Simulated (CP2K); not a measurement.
# A workflow on BrGaH3NS (SMILES [NH2][Ga]([SH])[Br])

Aim: a geometry optimisation (singlet BrGaH3NS, PM6), then energy and forces (doublet BrGaH3NS+, PM6), then a geometry optimisation (doublet BrGaH3NS+, PM6), then energy and forces (singlet BrGaH3NS, PM6) of BrGaH3NS and its partners. 

The results are computed with CP2K 2026.2.

**1. Starting point**

BrGaH3NS: 7 atoms, total charge 0, spin state singlet. As SMILES, `[NH2][Ga]([SH])[Br]`. The shape comes from GFN2-xTB, which is rough for such elements, and wasn't checked as a minimum. The run starts from this shape.

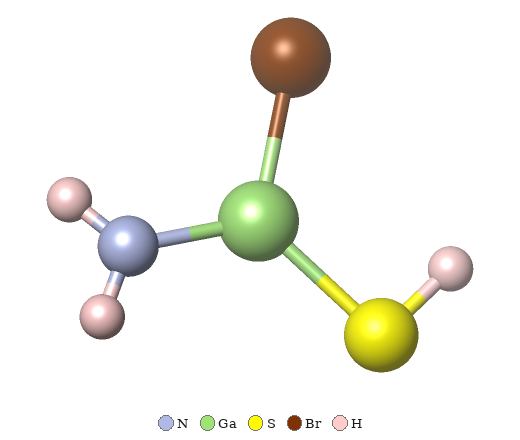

Viewed from a chosen angle; nitrogen light blue, gallium green, sulfur yellow, bromine brown, hydrogen pink.

**2. A geometry optimisation at PM6 (run 1)**

qs.inp reads:

```
&FORCE_EVAL
    METHOD Quickstep
    &DFT
        CHARGE 0
        MULTIPLICITY 1
        &QS
            METHOD PM6
            EPS_DEFAULT 1.0E-10
            &SE
                &COULOMB
                    CUTOFF [angstrom] 50
                    RC_RANGE [angstrom] 0
                &END COULOMB
                &EXCHANGE
                    CUTOFF [angstrom] 50
                    RC_RANGE [angstrom] 0
                &END EXCHANGE
            &END SE
        &END QS
        &POISSON
            PERIODIC NONE
            POISSON_SOLVER ANALYTIC
        &END POISSON
        &SCF
            SCF_GUESS ATOMIC
            EPS_SCF 1.0E-07
            MAX_SCF 100
            ADDED_MOS 2
            &DIAGONALIZATION
                ALGORITHM STANDARD
            &END DIAGONALIZATION
            &MIXING
                METHOD DIRECT_P_MIXING
                ALPHA 0.4
            &END MIXING
        &END SCF
        &PRINT
            &MOMENTS
                PERIODIC F
                REFERENCE COM
                MAX_MOMENT 1
            &END MOMENTS
            &MULLIKEN OFF
            &END MULLIKEN
            &HIRSHFELD OFF
            &END HIRSHFELD
        &END PRINT
    &END DFT
    # atoms, cell and kinds
    &SUBSYS
        # box in angstrom
        &CELL
            ABC [angstrom] 11.6 12.5 10.6
            PERIODIC NONE
        &END CELL
        &COORD
            N      0.500610     1.414400     0.362160
            Ga    -0.223050    -0.225970     0.022450
            S      0.631310    -1.671140    -1.432020
            Br    -2.197290    -0.657450     1.101060
            H      1.425140     1.677080     0.044180
            H      0.227600     2.001490     1.142330
            H     -0.364320    -2.538410    -1.240150
        &END COORD
        &TOPOLOGY
            &CENTER_COORDINATES
            &END CENTER_COORDINATES
        &END TOPOLOGY
    &END SUBSYS
&END FORCE_EVAL

# ionic moves
&MOTION
    &GEO_OPT
        OPTIMIZER BFGS
        MAX_ITER 100
        MAX_FORCE 4.5E-04
        RMS_FORCE 3.0E-04
    &END GEO_OPT
    # extra output
    &PRINT
        &TRAJECTORY
            &EACH
                GEO_OPT 1
            &END EACH
        &END TRAJECTORY
        &FORCES ON
            &EACH
                GEO_OPT 1
            &END EACH
        &END FORCES
        &RESTART OFF
        &END RESTART
        &RESTART_HISTORY OFF
        &END RESTART_HISTORY
    &END PRINT
&END MOTION

&GLOBAL
    PROJECT_NAME qs
    RUN_TYPE GEO_OPT
    PRINT_LEVEL LOW
&END GLOBAL
```

The run is started by

```
$ OMP_NUM_THREADS=1 cp2k.psmp -i qs.inp -o qs.out
```

Log:

```text
CP2K| version string:                                       CP2K version 2026.2
 CP2K| Input file name                                                    qs.inp

[... 431 lines left out ...]
 OPT| Convergence limit for RMS step size                           0.0015000000
[... 351 lines left out ...]
  *** SCF run converged in    29 steps ***
[... 315 lines left out ...]
 OPT| Total energy [hartree]                                      -25.1524573472
[... 283 lines left out ...]
 OPT| Convergence limit for RMS gradient                            0.0003000000
[... 304 lines left out ...]
 SE_DIPOLE| Moment [a.u.]          -0.36297843      -0.33523958      -0.00603784
[... 262 lines left out ...]
 SE_DIPOLE| Derivative [a.u.]       0.00000000       0.00000000       0.00000000
[... 29 lines left out ...]
 -------------------------------------------------------------------------------
```

Wall time 1.8 s (1 thread of Intel Xeon 6975P-C (Granite Rapids), shared host); peak memory 0.19 GiB.

The path in brief:

| step | energy from the first frame kept (eV) | largest force (eV/Å) |
| --- | --- | --- |
| 1 | 0.0000 | 0.3104 |
| 2 | -0.0125 | 0.1830 |
| 3 | -0.0231 | 0.3409 |
| 4 | -0.0307 | 0.3456 |
| 5 | -0.0390 | 0.1860 |
| 6 | -0.0430 | 0.0796 |
| 7 | -0.0442 | 0.0798 |
| 8 | -0.0445 | 0.0532 |
| 9 | -0.0446 | 0.0164 |
| 10 | -0.0447 | 0.0144 |
| 11 | -0.0447 | 0.0276 |
| 12 | -0.0448 | 0.0315 |
| 13 | -0.0449 | 0.0206 |
| 14 | -0.0449 | 0.0166 |
| 15 | -0.0450 | 0.0117 |
| 16 | -0.0450 | 0.0074 |
| 17 | -0.0450 | 0.0041 |
| 18 | -0.0450 | 0.0010 |
| 19 | -0.0450 | 0.0010 |
| 20 | -0.0450 | 0.0010 |

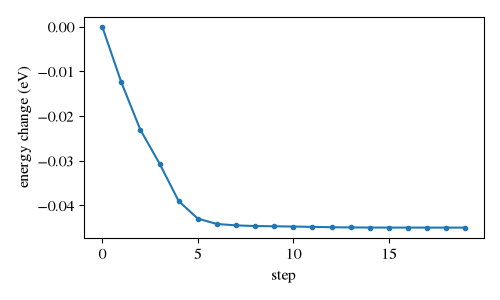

Energy along the run.

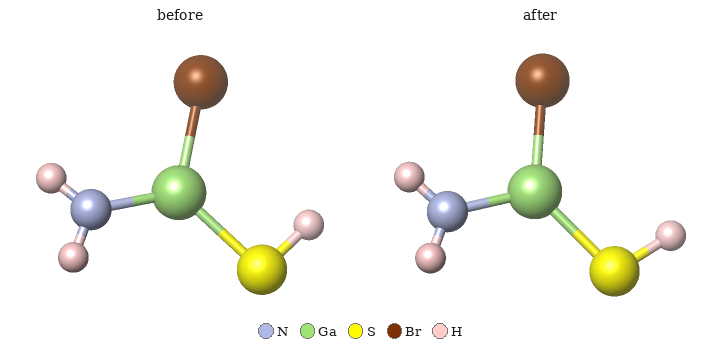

Before and after, at one scale.

After the run. Bond lengths: N1–Ga2 1.804 Å, Ga2–S3 2.209 Å, Ga2–Br4 2.260 Å, N1–H5 1.008 Å, N1–H6 1.010 Å, S3–H7 1.356 Å. Angles: N1–Ga2–S3 120.3°, N1–Ga2–Br4 109.4°, S3–Ga2–Br4 130.3°, Ga2–N1–H5 124.8°, Ga2–N1–H6 122.9°, Ga2–S3–H7 101.2°, H5–N1–H6 112.3°.

**3. The doublet cation: energy and gradient at PM6 (run 2)**

gas.inp reads:

```
&GLOBAL
  PROJECT gas
  RUN_TYPE ENERGY_FORCE
  PRINT_LEVEL MEDIUM
&END

&FORCE_EVAL
  METHOD QS
  &DFT
    CHARGE 1
    MULTIPLICITY 2
    SPIN_POLARIZED T
    ! Quickstep
    &QS
      METHOD PM6
      EPS_DEFAULT 1.0E-10
      &SE
        &COULOMB
          CUTOFF [angstrom] 50
          RC_RANGE [angstrom] 0
        &END
        &EXCHANGE
          CUTOFF [angstrom] 50
          RC_RANGE [angstrom] 0
        &END
      &END
    &END
    &POISSON
      PERIODIC NONE
      POISSON_SOLVER ANALYTIC
    &END
    &SCF
      SCF_GUESS ATOMIC
      EPS_SCF 1.0E-07
      MAX_SCF 50
      &OT ON
        MINIMIZER DIIS
        PRECONDITIONER FULL_ALL
      &END
      &OUTER_SCF
        EPS_SCF 1.0E-07
        MAX_SCF 5
      &END
    &END
    ! extra output
    &PRINT
      &MOMENTS
        PERIODIC F
        REFERENCE COM
        MAX_MOMENT 1
      &END
      &MO_CUBES
        NLUMO 3
        NHOMO -1
        WRITE_CUBE F
      &END
      &HIRSHFELD OFF
      &END
    &END
  &END
  ! structure
  &SUBSYS
    ! box in angstrom
    &CELL
      ABC [angstrom] 11.6 12.6 10.7
      PERIODIC NONE
    &END
    &COORD
      N      6.706184     7.849116     5.864831
      Ga     5.915814     6.271448     5.489385
      S      6.828393     4.887004     4.029312
      Br     4.006821     6.087370     6.684088
      H      7.580519     8.161691     5.472408
      H      6.332252     8.503669     6.536430
      H      5.932524     3.868920     4.037485
    &END
    &TOPOLOGY
      &CENTER_COORDINATES
      &END
    &END
  &END
  &PRINT
    &FORCES ON
    &END
  &END
&END
```

The run is started by

```
$ OMP_NUM_THREADS=1 cp2k.psmp -i gas.inp > gas.out 2>&1
```

Log:

```text
CP2K| version string:                                       CP2K version 2026.2
 CP2K| Input file name                                                   gas.inp

[... 222 lines left out ...]
  Heat of formation [kcal/mol]:                               180.01809465222107
[... 22 lines left out ...]
  *** SCF run converged in    15 steps ***
[... 11 lines left out ...]
  outer SCF iter =    2 RMS gradient =   0.76E-07 energy =        -24.8179109636
[... 15 lines left out ...]
 SE_DIPOLE| Moment [a.u.]          -2.23703849      -1.21018167       0.80773733
[... 3 lines left out ...]
 *** WARNING in qs_scf_post_se.F:140 :: Printing of MO cube files not ***
[... 44 lines left out ...]
 -------------------------------------------------------------------------------
```

Run time: 1.8 s. Hardware: 1 thread of Intel Xeon 6975P-C (Granite Rapids), shared host; peak memory 0.18 GiB.

**4. The doublet cation: a geometry optimisation at PM6 (run 3)**

gas.inp reads:

```
&GLOBAL
  PROJECT gas
  RUN_TYPE GEO_OPT
  PRINT_LEVEL LOW
&END GLOBAL

&FORCE_EVAL
  METHOD QUICKSTEP
  &DFT
    CHARGE 1
    MULTIPLICITY 2
    UKS T
    &QS
      METHOD PM6
      EPS_DEFAULT 1.0E-10
      &SE
        &COULOMB
          CUTOFF [angstrom] 50
          RC_RANGE [angstrom] 0
        &END COULOMB
        &EXCHANGE
          CUTOFF [angstrom] 50
          RC_RANGE [angstrom] 0
        &END EXCHANGE
      &END SE
    &END QS
    &POISSON
      PERIODIC NONE
      POISSON_SOLVER ANALYTIC
    &END POISSON
    &SCF
      SCF_GUESS ATOMIC
      EPS_SCF 1.0E-07
      MAX_SCF 50
      &OT ON
        MINIMIZER DIIS
        PRECONDITIONER FULL_ALL
      &END OT
      &OUTER_SCF
        EPS_SCF 1.0E-07
        MAX_SCF 5
      &END OUTER_SCF
    &END SCF
    &PRINT
      &MOMENTS
        PERIODIC F
        REFERENCE COM
        MAX_MOMENT 1
      &END MOMENTS
      &MULLIKEN OFF
      &END MULLIKEN
      &HIRSHFELD OFF
      &END HIRSHFELD
    &END PRINT
  &END DFT
  &SUBSYS
    &CELL
      ABC [angstrom] 11.6 12.6 10.7
      PERIODIC NONE
    &END CELL
    &COORD
      N      6.706184     7.849116     5.864831
      Ga     5.915814     6.271448     5.489385
      S      6.828393     4.887004     4.029312
      Br     4.006821     6.087370     6.684088
      H      7.580519     8.161691     5.472408
      H      6.332252     8.503669     6.536430
      H      5.932524     3.868920     4.037485
    &END COORD
    &TOPOLOGY
      &CENTER_COORDINATES
      &END CENTER_COORDINATES
    &END TOPOLOGY
  &END SUBSYS
&END FORCE_EVAL

&MOTION
  &GEO_OPT
    OPTIMIZER BFGS
    MAX_ITER 100
    MAX_FORCE 4.5E-04
    RMS_FORCE 3.0E-04
  &END GEO_OPT
  &PRINT
    &TRAJECTORY
      &EACH
        GEO_OPT 1
      &END EACH
    &END TRAJECTORY
    &FORCES ON
      &EACH
        GEO_OPT 1
      &END EACH
    &END FORCES
    &RESTART OFF
    &END RESTART
    &RESTART_HISTORY OFF
    &END RESTART_HISTORY
  &END PRINT
&END MOTION
```

The run is started by

```
$ OMP_NUM_THREADS=1 cp2k.psmp -i gas.inp > gas.out 2>&1
```

Log:

```text
CP2K| version string:                                       CP2K version 2026.2
 CP2K| Input file name                                                   gas.inp

[... 319 lines left out ...]
  outer SCF iter =    1 RMS gradient =   0.83E-07 energy =        -24.8315676606
[... 190 lines left out ...]
 SE_DIPOLE| Dipole type                                             non-periodic
[... 189 lines left out ...]
 SE_DIPOLE| Moment [Debye]         -4.86610099      -3.13740978       1.46169524
[... 195 lines left out ...]
 OPT| Total energy [hartree]                                      -24.8333765145
[... 198 lines left out ...]
 OPT| Maximum step size is converged                                          NO
[... 179 lines left out ...]
 SE_DIPOLE| Derivative [a.u.]       0.00000000       0.00000000       0.00000000
[... 29 lines left out ...]
 -------------------------------------------------------------------------------
```

Wall time 4.8 s (1 thread of Intel Xeon 6975P-C (Granite Rapids), shared host); peak memory 0.19 GiB.

Step by step:

| step | energy from the first frame kept (eV) | largest force (eV/Å) |
| --- | --- | --- |
| 1 | 0.0000 | 1.8693 |
| 2 | -0.1108 | 0.4752 |
| 3 | -0.1224 | 0.1681 |
| 4 | -0.1351 | 0.2624 |
| 5 | -0.1420 | 0.3772 |
| 6 | -0.1498 | 0.3522 |
| 7 | -0.1567 | 0.1824 |
| 8 | -0.1600 | 0.0734 |
| 9 | -0.1607 | 0.0331 |
| 10 | -0.1608 | 0.0187 |
| 11 | -0.1608 | 0.0097 |
| 12 | -0.1608 | 0.0097 |

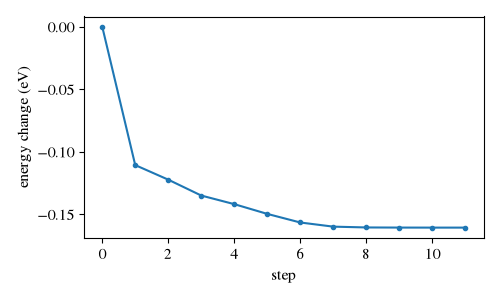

Energy along the run.

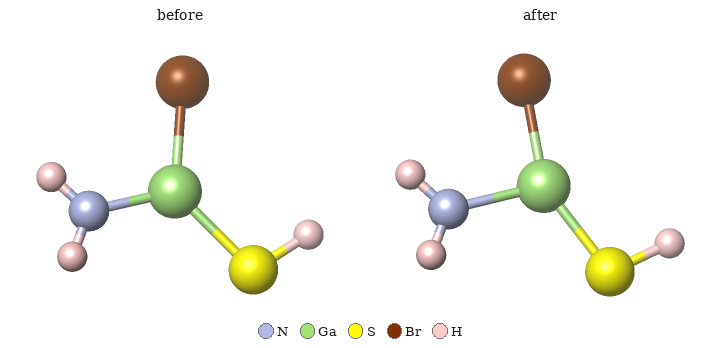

Before and after, at one scale.

After the run. Bond lengths: N1–Ga2 2.002 Å, Ga2–S3 2.168 Å, Ga2–Br4 2.193 Å, N1–H5 1.020 Å, N1–H6 1.023 Å, S3–H7 1.364 Å. Angles: N1–Ga2–S3 111.9°, N1–Ga2–Br4 95.8°, S3–Ga2–Br4 152.3°, Ga2–N1–H5 126.2°, Ga2–N1–H6 122.6°, Ga2–S3–H7 100.3°, H5–N1–H6 111.2°.

**5. Energy and gradient at PM6 (run 4)**

molecule.inp reads:

```
&GLOBAL
    PROJECT molecule
    RUN_TYPE ENERGY_FORCE
    PRINT_LEVEL MEDIUM
&END GLOBAL

&FORCE_EVAL
    METHOD QUICKSTEP
    &DFT
        CHARGE 0
        MULTIPLICITY 1
        &QS
            METHOD PM6
            EPS_DEFAULT 1.0E-10
            &SE
                &COULOMB
                    CUTOFF [angstrom] 50
                    RC_RANGE [angstrom] 0
                &END COULOMB
                &EXCHANGE
                    CUTOFF [angstrom] 50
                    RC_RANGE [angstrom] 0
                &END EXCHANGE
            &END SE
        &END QS
        &POISSON
            PERIODIC NONE
            POISSON_SOLVER ANALYTIC
        &END POISSON
        &SCF
            SCF_GUESS ATOMIC
            EPS_SCF 1.0E-07
            MAX_SCF 100
            ADDED_MOS 2
            &DIAGONALIZATION
                ALGORITHM STANDARD
            &END DIAGONALIZATION
            &MIXING
                METHOD DIRECT_P_MIXING
                ALPHA 0.4
            &END MIXING
        &END SCF
        &PRINT
            &MOMENTS
                PERIODIC F
                REFERENCE COM
                MAX_MOMENT 1
            &END MOMENTS
            &MO ON
                ENERGIES T
                OCCUPATION_NUMBERS T
                NDIGITS 6
                &EACH
                    QS_SCF 0
                &END EACH
                ADD_LAST NUMERIC
            &END MO
            &HIRSHFELD OFF
            &END HIRSHFELD
        &END PRINT
    &END DFT
    &SUBSYS
        &CELL
            ABC [angstrom] 11.5 12.7 10.9
            PERIODIC NONE
        &END CELL
        &COORD
            N      6.681164     7.925003     5.874735
            Ga     5.775160     6.188242     5.459872
            S      6.882836     5.025715     4.003928
            Br     4.074641     6.496669     6.810351
            H      7.556151     8.259746     5.471864
            H      6.299486     8.599696     6.542360
            H      6.077372     3.930084     3.903932
        &END COORD
        &TOPOLOGY
            &CENTER_COORDINATES
            &END CENTER_COORDINATES
        &END TOPOLOGY
    &END SUBSYS
    &PRINT
        &FORCES ON
        &END FORCES
    &END PRINT
&END FORCE_EVAL
```

The run is started by

```
$ OMP_NUM_THREADS=1 cp2k.psmp -i molecule.inp -o molecule.out
```

Log:

```text
CP2K| version string:                                       CP2K version 2026.2
 CP2K| Input file name                                              molecule.inp

[... 209 lines left out ...]
  *** SCF run converged in    23 steps ***
[... 9 lines left out ...]
  Heat of formation [kcal/mol]:                               -16.82985552784720
[... 26 lines left out ...]
 SE_DIPOLE| Moment [a.u.]          -0.04214372       0.26901817       0.18841626
[... 1 line left out ...]
 SE_DIPOLE| Derivative [a.u.]       0.00000000       0.00000000       0.00000000
[... 43 lines left out ...]
 -------------------------------------------------------------------------------
```

Wall time 1 s (1 thread of Intel Xeon 6975P-C (Granite Rapids), shared host); peak memory 0.19 GiB.

**6. What came out**

| quantity | value |
| --- | --- |
| run 1, PM6: total energy at the end | -25.15247 Eh |
| run 1, PM6: dipole moment | 1.25 D |
| run 1, PM6: heat of formation | -29.9 kcal/mol |
| doublet cation, run 2: total energy | -24.81791 Eh |
| doublet cation, run 2: heat of formation | 180.0 kcal/mol |
| doublet cation, run 2: largest force on an atom | 4.022 eV/Å |
| doublet cation, run 3: total energy at the end | -24.83340 Eh |
| doublet cation, run 3: heat of formation | 170.3 kcal/mol |
| run 4, PM6: total energy | -25.13161 Eh |
| run 4, PM6: dipole moment | 0.84 D |
| run 4, PM6: HOMO energy | -9.11 eV |
| run 4, PM6: LUMO energy | -1.58 eV |
| run 4, PM6: HOMO–LUMO gap | 7.53 eV |
| run 4, PM6: heat of formation | -16.8 kcal/mol |
| run 4, PM6: largest force on an atom | 4.461 eV/Å |
| adiabatic ionisation energy (to the doublet cation, no zero-point term) | 8.682 eV |

What this shows: The adiabatic ionisation energy (to the doublet cation, no zero-point term) is 8.68 eV (838 kJ/mol). The largest force (run 4, PM6) is 4.46 eV/Å: the shape isn't a stationary point for this species at this level. The optimisation (run 1, PM6) took 19 steps. Mulliken charges (doublet cation, run 2) run from -0.03 on N1 to +0.27 on H6. The optimisation (doublet cation, run 3) took 11 steps. Mulliken charges (run 4, PM6) run from -0.67 on N1 to +0.25 on H6.
